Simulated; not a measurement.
# Simulated STM of Fe(310), part 2 of 3

Aim: Tersoff-Hamann images and vacuum spectra of Fe(310).

Plane-wave DFT, PBE, built-in PAW (the session's first sound run).

So far: Starting point; Relaxing the slab.

## Step 2: Relaxing the slab (continued)

Site moment by atom:

```
atom  site moment (μB)
 Fe1              2.94
 Fe2              2.66
 Fe3              2.34
 Fe4              2.36
 Fe5              2.27
 Fe6              2.26
 Fe7              2.41
 Fe8              2.26
 Fe9              2.68
Fe10              2.84
```

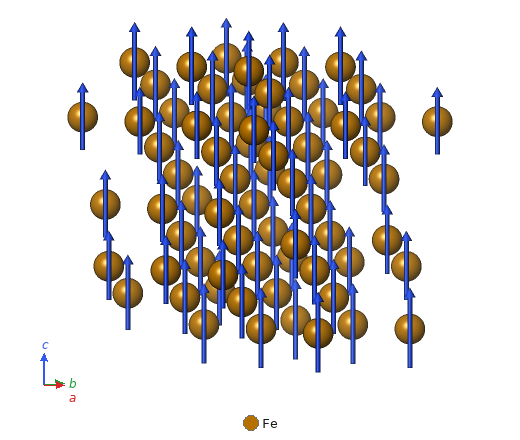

Site moment as arrows, the longest 2.94 μB. Up and down stand for the sign. Arrows give size and sign along the axis of quantisation, drawn up and down the page. 3×2×1 cells are drawn. Some periodic images of atoms are drawn too.

The relaxation took 4 steps and lowered the energy by 0.068 eV; the largest force on the free atoms ends at 0.0095 eV/Å.

The work function of the upper face is 4.02 eV.

## Step 3: Images and spectra

This step: plane-wave DFT, PBE, built-in PAW; Tersoff-Hamann images.

In the Tersoff-Hamann model the current follows the density of the states between the Fermi level and the bias, at the tip's place. That density is a faint tail, so the mesh is dense, empty bands are added and converged tightly, and narrow windows give the spectrum.

input.yaml reads:

```yaml
crystal:
  lattice:
    - [2.87, 0.0, 0.0]
    - [-1.435, 4.53786844, 0.0]
    - [0.0, 0.0, 25.1681631962]
  atoms:
    - { symbol: Fe, position: [0.9, 0.8, 0.3377282614], spin: 2.5 }
    - { symbol: Fe, position: [0.2, 0.4, 0.3737886478], spin: 2.5 }
    - { symbol: Fe, position: [0.5, 0.0, 0.4098490341], spin: 2.5 }
    - { symbol: Fe, position: [0.8000627822, 0.5998371183, 0.4447771947], spin: 2.5 }
    - { symbol: Fe, position: [0.1005960119, 0.2007799001, 0.4808312484], spin: 2.5 }
    - { symbol: Fe, position: [0.4014271083, 0.8024073419, 0.5152016549], spin: 2.5 }
    - { symbol: Fe, position: [0.7025926788, 0.4046338918, 0.5514610144], spin: 2.5 }
    - { symbol: Fe, position: [0.0003933043, -5.6985e-06, 0.5862197129], spin: 2.5 }
    - { symbol: Fe, position: [0.3011952805, 0.6013936292, 0.6234879303], spin: 2.5 }
    - { symbol: Fe, position: [0.5940230504, 0.187141742, 0.6539329183], spin: 2.5 }
magnetization:
  spin_polarized: true
kpoints:
  mp_grid: { grid: [22, 14, 1] }
hamiltonian:
  xc: pbe
scf:
  occupations: { method: fermi_dirac, width: 0.05 }
  convergence: { dr2_threshold: 1.0e-09 }
  n_extra_bands: 22
efield:
  axis: 3
  dipole_correction: true
  ramp_position: 0.97
  ramp_width: 0.06
output:
  band_densities:
    - { e_range: [-0.2, 0] }
    - { e_range: [-0.7, 0] }
    - { e_range: [-1.5, 0] }
    - { e_range: [0, 0.2] }
    - { e_range: [0, 0.7] }
    - { e_range: [0, 1.5] }
    - { e_range: [-2.0, -1.8] }
    - { e_range: [-1.8, -1.6] }
    - { e_range: [-1.6, -1.4] }
    - { e_range: [-1.4, -1.2] }
    - { e_range: [-1.2, -1.0] }
    - { e_range: [-1.0, -0.8] }
    - { e_range: [-0.8, -0.6] }
    - { e_range: [-0.6, -0.4] }
    - { e_range: [-0.4, -0.2] }
    - { e_range: [0.2, 0.4] }
    - { e_range: [0.4, 0.6] }
    - { e_range: [0.6, 0.8] }
    - { e_range: [0.8, 1.0] }
    - { e_range: [1.0, 1.2] }
    - { e_range: [1.2, 1.4] }
    - { e_range: [1.4, 1.6] }
    - { e_range: [1.6, 1.8] }
    - { e_range: [1.8, 2.0] }
  band_residual_tolerance: 0.0001
  dos: { projected: true, e_range: [-5, 4] }
  write_potential: true
  write_density: true
  volumetric_format: npy
```

Launch:

```console
$ dft run input.yaml --threads 4 --pin off --max-ram 6144MiB --backend cpu --events-out ev --progress --plain --runs-dir out
```

Numbers of over 12 decimals in the logs are rounded to 6 here.

Output:

```text
Warning: the band count 102 (scf.n_extra_bands) hosts the net moment |M| = 25.0000 μB (N_el = 160) but caps the reachable moment at 2·n_bands − N_el = 44.0000 μB, below the 111 bands that the automatic rule leaves for it — a moment growing past the seed, or the majority channel's smearing tail, pins there with fewer empty majority states than that count leaves; raise or omit scf.n_extra_bands unless the cap is intended
[...]
Crystal: 10 atoms, lattice volume = 327.782 Å³
Basis set: ecut = 420 eV, 6383 PW (Γ)
Bands: 102, of which v1, the nominal top of the filled ones, is band 80 counted from 1 (79 counted from 0)
Symmetry: 1 space group operations
k-points: 156 of 308 (time reversal used)
[...]
Starting moments: Σ|m| = 25 μB on 10 of 10 sites
[...]
SCF iter   1: F=—  HF=-44798.924811 eV  |F-HF|=—  |Δ(HF+E_count)|=         —  Δρ=5.37e-2 (↑3.08e-2 ↓5.37e-2)  dr2=2.81e1  dr2_m=4.16e0  M=25.150 μB ∫|m|=25.410 μB  β_m=1.00  ethr=3.10e-3  p=0.000 e·Å  D=6.88e-6 V/Å  ΔV_dip=-0.00 eV  dr2_dipole=1.85e-2  V_vac-E_F(+/−)=7.41/7.41 eV  ⟨swp⟩=9.0  Hψ=156463  notcnv=0  defer=61
[...]
SCF iter  18: F=-44800.630366 eV  HF=-44800.630366 eV  |F-HF|=5.02e-10  |Δ(HF+E_count)|=  2.47e-10  Δρ=1.58e-7 (↑1.58e-7 ↓1.43e-7)  dr2=3.64e-10  dr2_m=1.75e-11  M=25.400 μB ∫|m|=26.547 μB  ethr=1.00e-12  p=-0.006 e·Å  D=-3.20e-3 V/Å  ΔV_dip=0.08 eV  dr2_dipole=3.63e-11  V_vac-E_F(+/−)=4.01/3.93 eV  ⟨swp⟩=11.7  Hψ=116811  notcnv=0
SCF 1 converged in 18 iterations: F = -44800.630366 eV  dr2 = 3.64e-10
[...]
WARN: The input density's exchange-correlation potential varies sharply where the density is thin. Do not read a vacuum level from v_tot or v_xc, or from such a field of the output density. On a cell that repeats whose density bears no net charge and no dipole along the vacuum's axis use v_es (v_loc + v_h of the components); under efield.dipole_correction with no amplitude use v_es + v_field, which holds any external [...]
NSCF: frozen V_eff on 156 k-points
efield: sawtooth ramp at fractional position 0.9700 (kept from the solve that this one continues, or follows in the run), width 0.0600; the density the first Hamiltonian is built on has a dipole p = -0.006 e·Å; the dipole correction subtracts the counter field D = -3.20e-3 V/Å, which shifts the + side's vacuum level by +0.08 eV against the − side's; the planar-averaged density in the ramp window peaks in size at 4.9e-5 e/Å³
SCF converged after 18 iterations
the last check of whether an eigenvalue changes by more than its tolerance under the output density was not made (no_room)
Magnetization: 25.3998 μB (92.6999 up, 67.3001 down)
Absolute magnetization: 26.5483 μB (∫|ρ↑−ρ↓|, with the PAW one-centre terms)
[...]
Per-site moments (μB) at R_I (Å): [(2.954326, 1.025266), (2.681674, 1.016502), (2.382421, 1.017062), (2.389207, 1.014210), (2.307039, 1.016654), (2.278636, 1.014210), (2.447495, 1.016654), (2.293237, 0.983477), (2.706137, 1.022201), (2.856294, 0.983477)]
Free energy (F): -44800.630366 eV
[...]
Internal energy: -44800.544858 eV  (E = F + TS)
E sigma→0 (E₀):  -44800.587612 eV
Entropy (-TS):   -0.085508 eV (-8.551 meV/atom)
Fermi energy:    3.953990 eV
Dipole field:    D = -0.003190 V/Å  (p = -0.005778 e·Å, saw-weighted, corrected)
Work function:   Φ+ = 4.0077 eV   Φ− = 3.9274 eV
[...]
--- Band table (eV; the first three rows and the last of 312) ---
  k-point 0 ↑: bands = [... 76 lower, 2.4434, 2.4710, 2.5594, 2.5986, 2.6451, 2.7241, 2.7485, 2.7710, ... 18 higher]
  k-point 1 ↑: bands = [... 76 lower, 2.4661, 2.5058, 2.5528, 2.6122, 2.6301, 2.6742, 2.7658, 2.8363, ... 18 higher]
  k-point 2 ↑: bands = [... 76 lower, 2.4772, 2.5030, 2.5303, 2.6473, 2.6666, 2.7402, 2.7750, 2.8236, ... 18 higher]
  k-point 155 ↓: bands = [... 76 lower, 5.5398, 5.6058, 5.6227, 5.6461, 5.8050, 5.8368, 5.8633, 5.8680, ... 18 higher]
--- Band densities, each state counted as filled ---
  window                                       electrons  max residual (eV)  cut levels
  e_range: [-0.2, 0]                 1.379870 + 1.058442             4.5e-6           0
  e_range: [-0.7, 0]                 5.204545 + 5.701299             4.7e-6           0
  e_range: [-1.5, 0]               18.577922 + 15.016234             5.0e-6           0
  e_range: [0, 0.2]                  0.646104 + 0.954545             6.8e-6           0
  e_range: [0, 0.7]                  1.477273 + 3.993506             4.0e-6           0
  e_range: [0, 1.5]                 2.944805 + 12.480519             5.7e-6           0
  e_range: [-2, -1.8]                1.772727 + 0.912338             2.9e-6           0
  e_range: [-1.8, -1.6]              2.301948 + 0.931818             2.9e-6           0
  e_range: [-1.6, -1.4]              2.435065 + 2.250000             2.9e-6           0
  e_range: [-1.4, -1.2]              3.292208 + 2.538961             2.7e-6           0
  e_range: [-1.2, -1]                4.198052 + 2.116883             2.9e-6           0
  e_range: [-1, -0.8]                3.435065 + 2.237013             2.9e-6           0
  e_range: [-0.8, -0.6]              1.912338 + 2.139610             2.8e-6           0
  e_range: [-0.6, -0.4]              1.590909 + 1.974026             2.6e-6           0
  e_range: [-0.4, -0.2]              1.337662 + 1.538961             4.2e-6           0
  e_range: [0.2, 0.4]                0.363636 + 1.110390             9.7e-6           0
  e_range: [0.4, 0.6]                0.295455 + 1.334416             7.4e-6           0
  e_range: [0.6, 0.8]                0.386364 + 1.220779             4.0e-6           0
  e_range: [0.8, 1]                  0.353896 + 1.811688             3.9e-6           0
  e_range: [1, 1.2]                  0.363636 + 2.318182             3.8e-6           0
  e_range: [1.2, 1.4]                0.418831 + 2.418831             4.4e-6           0
  e_range: [1.4, 1.6]                0.279221 + 3.038961             5.7e-6           0
  e_range: [1.6, 1.8]                0.347403 + 2.866883             5.6e-6           0
  e_range: [1.8, 2]                  0.253247 + 3.623377             5.1e-6           0
```

Elapsed: 8.5 min, on 4 threads of Intel Xeon 6975P-C (Granite Rapids), shared host; peak memory 5.2 GiB; 32 min of CPU time.

The column dr2 measures how far the density is from self-consistency, as an energy; F and HF (Harris–Foulkes) agree once it is small.

This step gave:

```yaml
energy_at_zero_smearing: -44800.5876 eV
total_moment: 25.40 μB
work_function_upper_face: 4.008 eV
work_function_lower_face: 3.927 eV
dipole_along_the_normal: -0.005778 e·Å
decay_constant_at_minus_0p2_v: 1.059 Å⁻¹
decay_constant_at_minus_0p7_v: 1.105 Å⁻¹
decay_constant_at_minus_1p5_v: 1.143 Å⁻¹
decay_constant_at_plus_0p2_v: 1.056 Å⁻¹
decay_constant_at_plus_0p7_v: 1.001 Å⁻¹
decay_constant_at_plus_1p5_v: 0.9499 Å⁻¹
step_between_the_vacuum_levels: 0.08029 eV
```

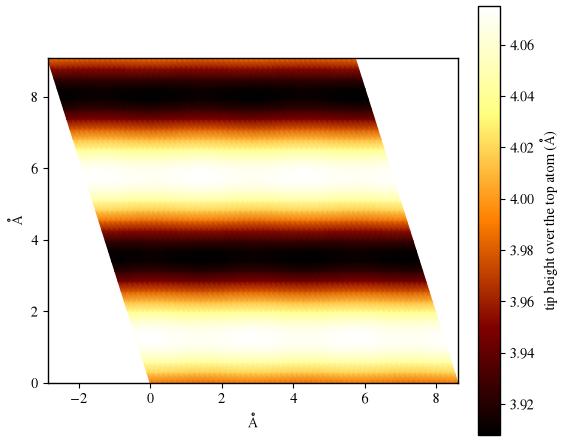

Tip height over the top atom over a1 and a2. Constant current at the density 4.974e-05 e/Å^3, sample bias +0.7 V, tip polarisation 0.4 along the up spin. The cell is repeated, with its origin at the lower left corner.

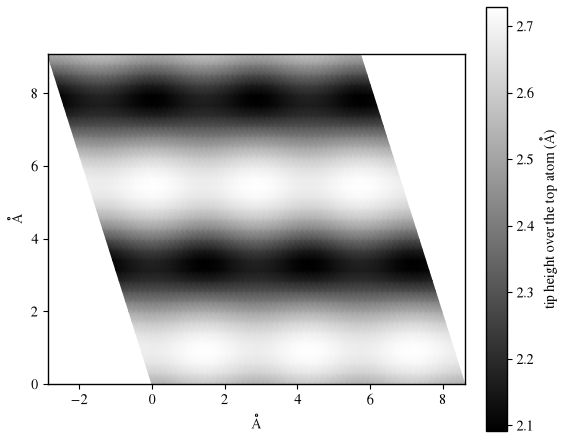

Tip height over the top atom over a1 and a2. Constant current at the density 2.905e-03 e/Å^3, sample bias +1.5 V, tip polarisation 0.4 along the up spin. The cell is repeated, with its origin at the lower left corner.

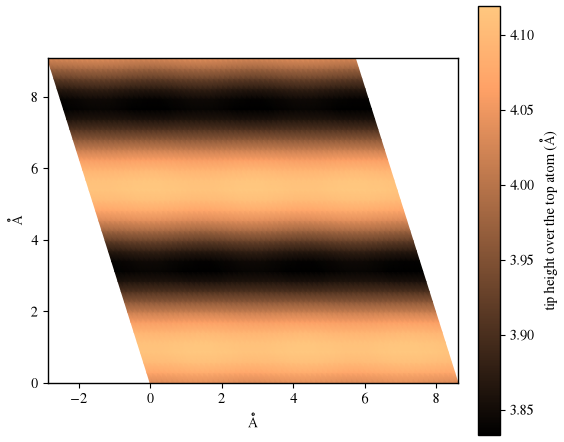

Tip height over the top atom over a1 and a2. Constant current at the density 1.971e-04 e/Å^3, sample bias +1.5 V. The cell is repeated, with its origin at the lower left corner.

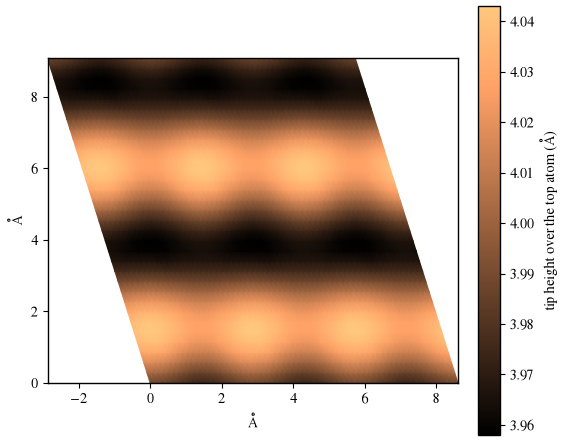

Tip height over the top atom over a1 and a2. Constant current at the density 8.343e-06 e/Å^3, sample bias -0.2 V. The cell is repeated, with its origin at the lower left corner.

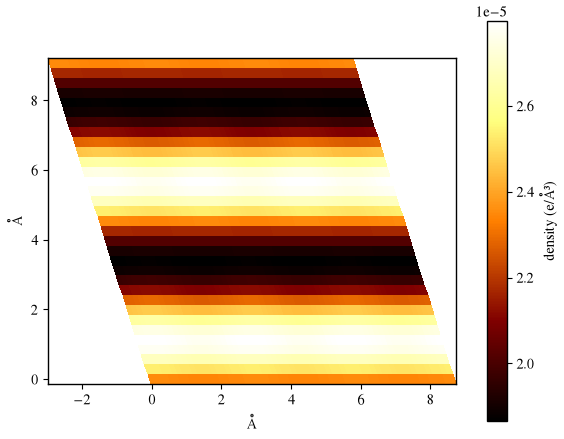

Density over a1 and a2. Constant height 4 Å over the top atom, sample bias -0.7 V, tip polarisation 0.4 along the up spin. The cell is repeated, with its origin at the lower left corner.

Local density of states 4 A over the top atom against energy, zero at the Fermi level; values in e/(Å³ eV):

```
energy (eV)  mean over the cell  over Fe (atom 10)
      -1.90              1.3e-5             1.5e-5
      -1.70              1.9e-5             2.4e-5
      -1.50              2.0e-5             2.7e-5
      -1.30              1.4e-5             1.8e-5
      -1.10              1.0e-5             1.4e-5
      -0.90              1.0e-5             1.2e-5
      -0.70              2.1e-5             2.3e-5
      -0.50              3.4e-5             4.1e-5
      -0.30              2.4e-5             2.7e-5
      -0.10              4.2e-5             4.3e-5
       0.10              5.8e-5             5.8e-5
       0.30              9.6e-5             1.0e-4
       0.50              8.1e-5             8.8e-5
       0.70              1.0e-4             1.2e-4
       0.90              1.4e-4             1.8e-4
       1.10              2.2e-4             3.1e-4
       1.30              2.1e-4             3.0e-4
       1.50              1.3e-4             1.9e-4
       1.70              1.6e-4             2.3e-4
       1.90              9.4e-5             1.2e-4
```

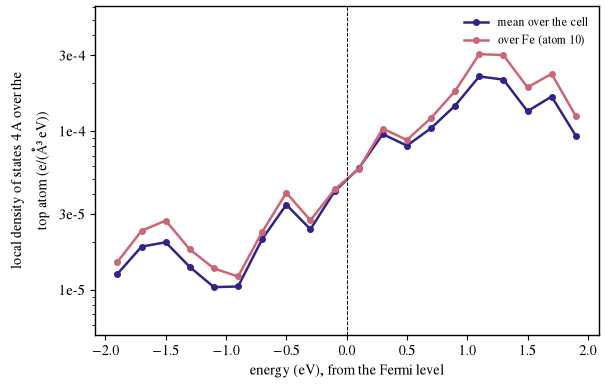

Local density of states 4 A over the top atom, plotted against energy.

Spin polarisation of the vacuum states at 4 A against energy, zero at the Fermi level:

```
energy (eV)  mean over the cell  over Fe (atom 10)
      -1.90               0.693              0.692
      -1.70               0.807              0.856
      -1.50               0.817              0.889
      -1.30               0.547              0.718
      -1.10               0.540              0.704
      -0.90              0.0804              0.321
      -0.70               0.184              0.416
      -0.50               0.452              0.583
      -0.30             -0.0303              0.168
      -0.10              -0.139             0.0212
       0.10              -0.235            -0.0153
       0.30              -0.647             -0.559
       0.50              -0.525             -0.452
       0.70               0.335              0.388
       0.90              0.0278             0.0165
       1.10              -0.124             -0.177
       1.30             -0.0678            -0.0898
       1.50              -0.277             -0.319
       1.70               0.194              0.139
       1.90              -0.124             -0.126
```

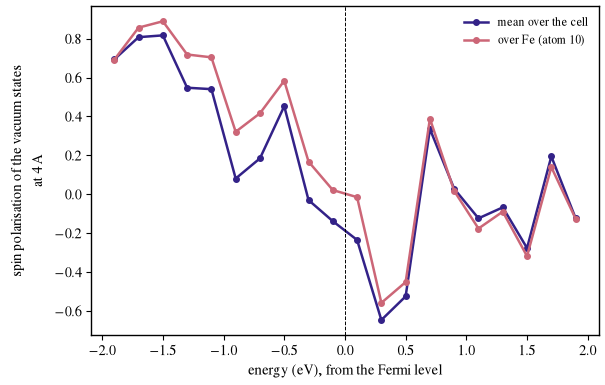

Spin polarisation of the vacuum states at 4 A against energy.

States from 0 to 1.5 eV. The planar mean of the window's density by height over the top atom:

```
height over the top atom (Å)  planar mean of the window's density (e/Å³)
                        1.50                                      0.0174
                        1.75                                      0.0116
                        2.00                                     0.00760
                        2.25                                     0.00492
                        2.50                                     0.00316
                        2.75                                     0.00202
                        3.00                                     0.00128
                        3.25                                      8.1e-4
                        3.50                                      5.1e-4
                        3.75                                      3.2e-4
                        4.00                                      2.0e-4
                        4.25                                      1.2e-4
                        4.50                                      7.6e-5
                        4.75                                      4.7e-5
                        5.00                                      2.9e-5
                        5.25                                      1.8e-5
                        5.50                                      1.1e-5
                        5.75                                      6.7e-6
                        6.00                                      4.1e-6
                        6.25                                      2.6e-6
                        6.50                                      1.6e-6
                        6.75                                      1.0e-6
                        7.00                                      6.3e-7
```

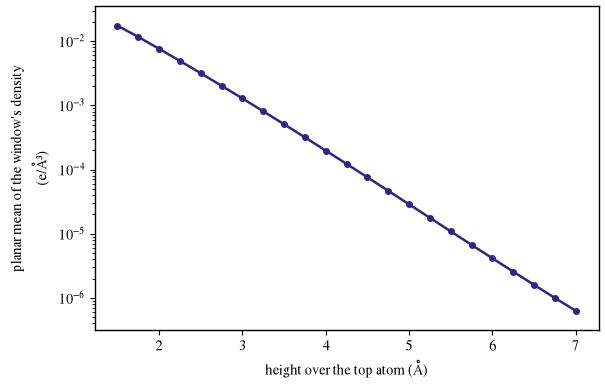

Planar mean of the window's density against height over the top atom.

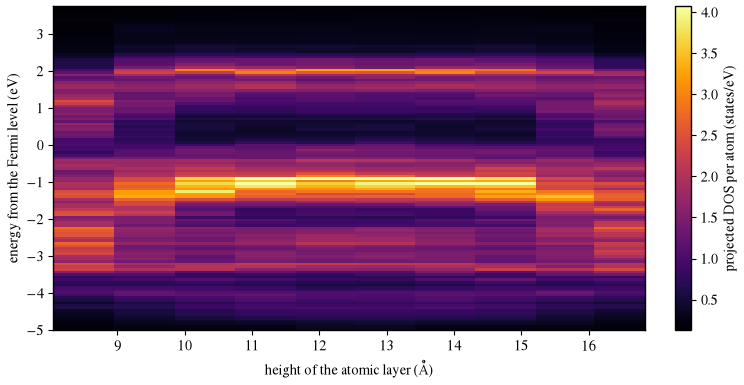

Projected DOS per atom over height of the atomic layer and energy from the Fermi level. Layers: Fe Fe Fe Fe Fe Fe Fe Fe Fe Fe from below.

Site moment by atom:

```
atom  site moment (μB)
 Fe1              2.95
 Fe2              2.68
 Fe3              2.38
 Fe4              2.39
 Fe5              2.31
 Fe6              2.28
 Fe7              2.45
 Fe8              2.29
 Fe9              2.71
Fe10              2.86
```

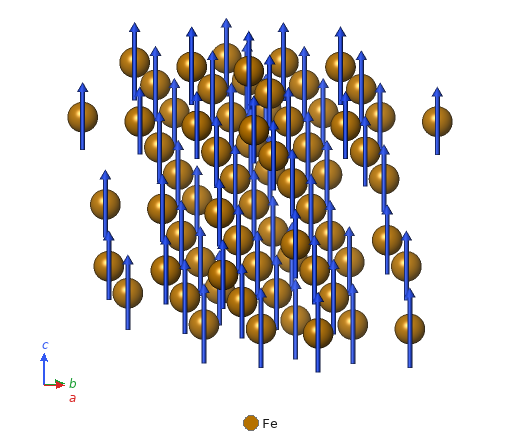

Site moment as arrows, the longest 2.95 μB. Up and down stand for the sign. Arrows give size and sign along the axis of quantisation, drawn up and down the page. 3×2×1 cells are drawn. Some periodic images of atoms are drawn too.

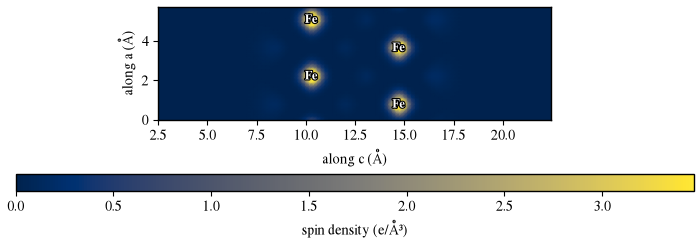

Spin density in the ca plane at fractional y = 0.000, with atoms of Fe within 0.2 Å of it. The map starts off the cell's origin, so that atoms lie inside it. The far vacuum is left out of the map.

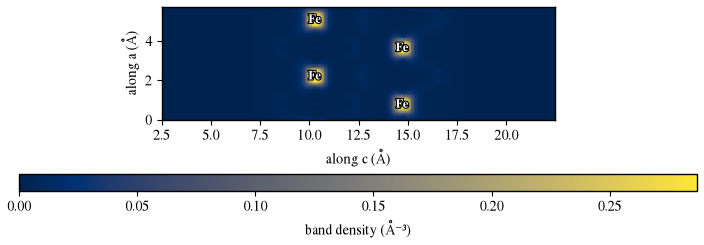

Band density in the ca plane at fractional y = 0.000, with atoms of Fe within 0.2 Å of it. The map starts off the cell's origin, so that atoms lie inside it. The far vacuum is left out of the map.

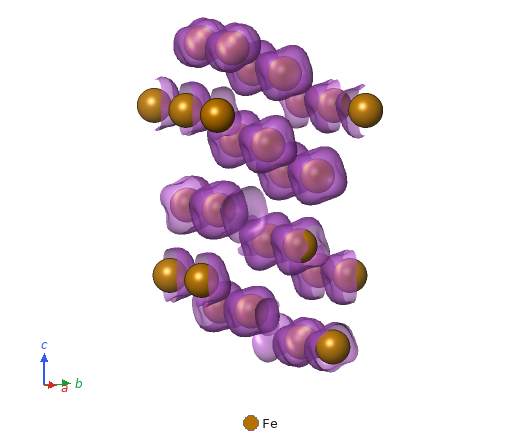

Surface of band density = 0.026 Å⁻³, which holds about 70 % of the integral of its size. 2×1×1 cells are drawn.

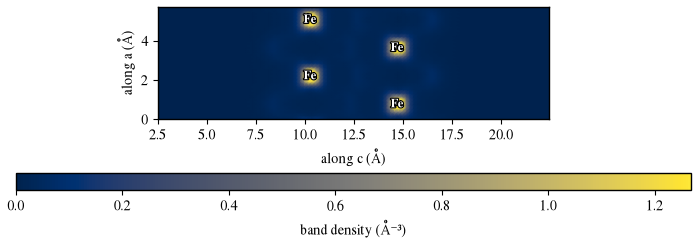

Band density in the ca plane at fractional y = 0.000, with atoms of Fe within 0.2 Å of it. The map starts off the cell's origin, so that atoms lie inside it. The far vacuum is left out of the map.

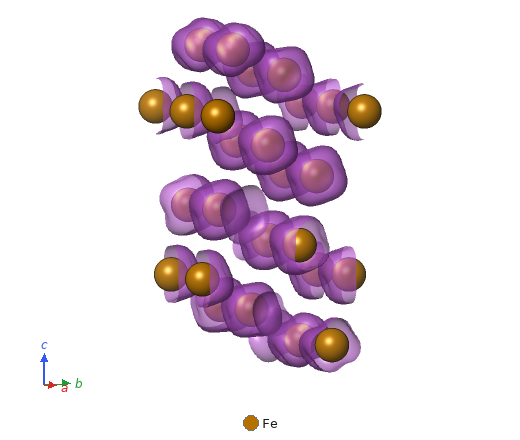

Surface of band density = 0.087 Å⁻³, which holds about 70 % of the integral of its size. 2×1×1 cells are drawn.

By hand: a state at energy E under a flat barrier decays with κ = 0.512 √(barrier in eV) Å⁻¹. For the window at +0.2 V the mean barrier is 4.01 − (+0.10) = 3.91 eV, so κ = 1.01 Å⁻¹ for states at the zone centre; the fit gives 1.06 Å⁻¹. It is larger, as for states with momentum along the surface, which decay faster.

Over the biases and setpoints the corrugation runs from 0.055 to 0.63 Å.

(Part 2 of 3 ends here.)

[Logs are printed without paths, hosts, clocks, repeated set-up lines and the standing remarks that a program may print on its own settings, such as how far it seeks lower states.]

[Hosts, paths, dates, database ids (printed as entryN), source tags and the programs' standing remarks are cut or masked in the printed files.]
